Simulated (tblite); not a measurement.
Frequency calculation, with input and output: CH9BSi2

System: CH9BSi2.
Method: GFN2-xTB, R-SCC (tblite 0.8.0).

The geometry was optimised with GFN2-xTB.

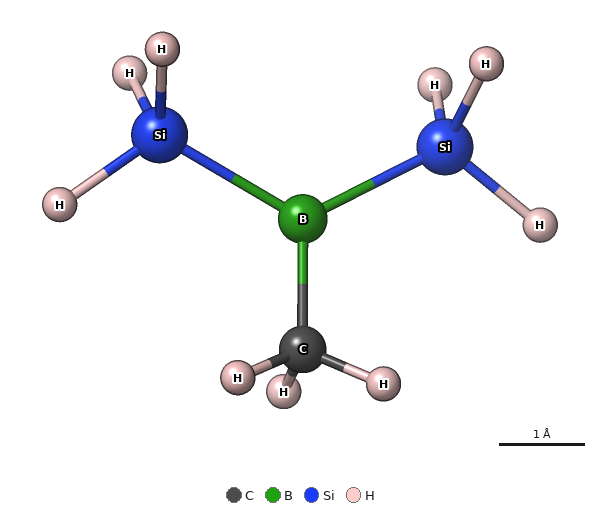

The structure (ball-and-stick view, seen at an oblique angle). Bond lengths as drawn: B–C 1.57 Å, B–Si 1.97 Å, C–H 1.09 to 1.10 Å and H–Si 1.47 Å.

**Input file (xtb_job.py)**
```python
import json
import numpy as np
from tblite.interface import Calculator
from tblite.interface import symbols_to_numbers
from ase.data import atomic_masses

symbols = list(map(str, np.loadtxt("input.xyz", skiprows=2, usecols=0, dtype=str, ndmin=1)))
numbers = np.array(symbols_to_numbers(symbols))
positions = np.loadtxt("input.xyz", skiprows=2, usecols=(1, 2, 3), ndmin=2) / 0.52917721

calculator = Calculator("GFN2-xTB", numbers, positions, charge=0, uhf=0)
calculator.set("verbosity", 0)
calculator.set("accuracy", 0.01)
sp = calculator.singlepoint()
h = 0.005  # bohr
n = positions.size
H, D = np.zeros((n, n)), np.zeros((n, 3))
for a in range(n):
    g, d = [], []
    for sign in (1, -1):
        x = positions.ravel().copy()
        x[a] += sign * h
        calculator.update(x.reshape(-1, 3))
        y = calculator.singlepoint()
        g.append(y.get('gradient').ravel())
        d.append(y.get('dipole'))
    H[a], D[a] = (g[0] - g[1]) / (2 * h), (d[0] - d[1]) / (2 * h)
mass = np.repeat(atomic_masses[numbers], 3)
H = (H + H.T) / 2 / np.sqrt(np.outer(mass, mass))
# project out translations and rotations
com = positions - atomic_masses[numbers] @ positions / atomic_masses[numbers].sum()
T = [np.tile(v, len(numbers)) for v in np.eye(3)] + [np.cross(com, v).ravel() for v in np.eye(3)]
U, sv, _ = np.linalg.svd((np.array(T) * np.sqrt(mass)).T)
Q = U[:, (sv > 1e-3 * sv.max()).sum():]
w, V = np.linalg.eigh(Q.T @ H @ Q)
freq = np.sign(w) * np.sqrt(np.abs(w)) * 5140.487
inten = (((Q @ V).T / np.sqrt(mass)) @ D) ** 2
inten = inten.sum(axis=1) * 974.88
print(f"E = {sp.get('energy'):.8f} Eh, max gradient {np.abs(sp.get('gradient')).max():.2e} Eh/bohr")
print("mode   frequency/cm^-1   IR/(km/mol)")
for i, (v, s) in enumerate(zip(freq, inten), 1):
    print(f"{i:4d} {v:14.2f} {s:14.3f}")
zpe = freq[freq > 0].sum() / 2 / 219474.63
print(f"imaginary modes: {(freq < -10).sum()}, zero-point energy {zpe:.6f} Eh = {zpe * 627.5095:.4f} kcal/mol")
out = {k: np.asarray(sp.get(k)).tolist() for k in ("energy", "gradient", "charges", "dipole", "orbital-energies", "orbital-occupations")}
out.update(symbols=symbols, positions=(positions * 0.529177210903).tolist(), frequencies=freq.tolist(), intensities=inten.tolist(), zpe=zpe)
json.dump(out, open("results.json", "w"))
```

**File input.xyz**
```
13

C     -0.707582     1.388714    -0.704726
B     -0.032630     0.113300    -0.073550
Si     1.115018     0.335258     1.514305
Si    -0.412946    -1.651598    -0.866222
H     -0.169098     2.323540    -0.547259
H     -0.946218     1.309000    -1.765576
H     -1.668295     1.510265    -0.193326
H      0.709843    -0.509340     2.650617
H      1.162896     1.703795     2.060557
H      2.520992    -0.011378     1.244444
H     -1.401026    -1.642508    -1.960380
H     -0.936648    -2.626657     0.105417
H      0.786094    -2.277191    -1.449601
```

Launched with:
```bash
python xtb_job.py
```

**Output**
```
E = -11.37207481 Eh, max gradient 2.94e-05 Eh/bohr
mode   frequency/cm^-1   IR/(km/mol)
   1          39.46          0.016
   2          40.56          0.062
   3          87.26          1.896
   4         142.41          2.453
   5         198.48         12.790
   6         229.50          2.201
   7         404.84          1.051
   8         423.12          6.688
   9         462.97         24.964
  10         503.62         59.703
  11         529.47         77.196
  12         728.69          1.777
  13         765.34        201.013
  14         794.17        131.060
  15         808.72        330.984
  16         814.90        601.506
  17         830.95         19.155
  18         835.66         95.267
  19         844.04        254.770
  20        1012.65          1.853
  21        1061.03         22.085
  22        1381.52         28.452
  23        1468.52          4.371
  24        1502.25          1.614
  25        2168.95        302.752
  26        2175.24         33.294
  27        2175.84        458.693
  28        2186.30        216.328
  29        2187.59        551.386
  30        2191.37        499.674
  31        2948.45         13.185
  32        2994.15         40.152
  33        3005.12         11.257
imaginary modes: 0, zero-point energy 0.086441 Eh = 54.2425 kcal/mol
```

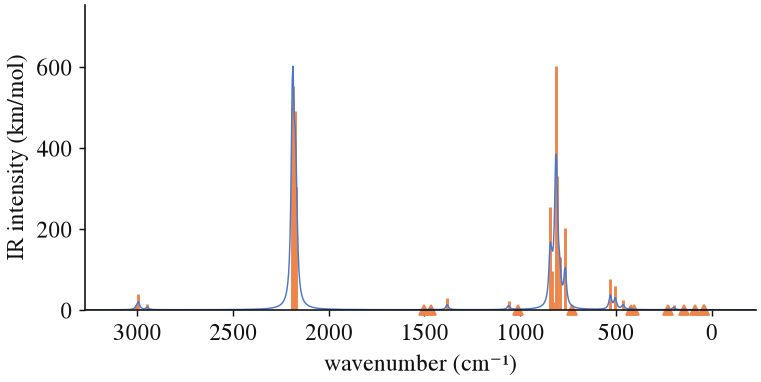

Harmonic infrared spectrum, unscaled: sticks (degenerate modes added up, dark ones marked on the axis) with a Lorentzian envelope of 16 cm⁻¹ full width, scaled to the tallest stick. 33 modes from 39 to 3005 cm⁻¹, none imaginary. The strongest line is at 815 cm⁻¹ (602 km/mol).

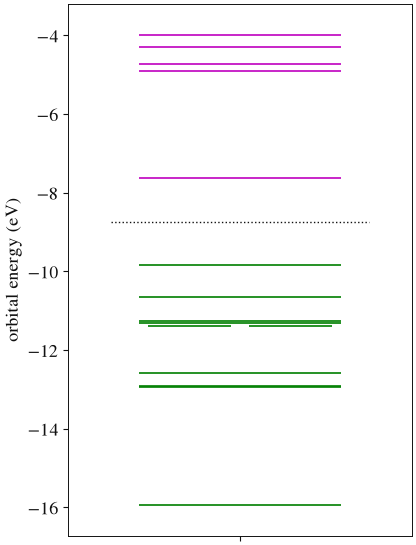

Orbital energies near the frontier; the dotted line parts filled from empty levels, and levels within 0.02 eV of each other stand side by side. Highest filled −9.84 eV, lowest empty −7.63 eV, 2.21 eV apart.

**Summary**

| quantity | value |
| --- | --- |
| outcome | converged |
| total energy | −11.372075 hartree |
| basis functions | 35 |
| largest force | 0.002 eV/Å |
| HOMO | −9.84 eV |
| LUMO | −7.63 eV |
| zero-point energy | 0.086441 hartree |
| dipole moment | 1.73 D |
| wavenumbers, lowest and highest | 39 and 3005 cm⁻¹ |
| hardware | 1 thread of Intel Xeon @ 2.50GHz (Skylake/Cascade Lake), 189 GiB of memory available, shared host |
| wall time | 1.9 s |
| peak memory | 0.068 GiB |
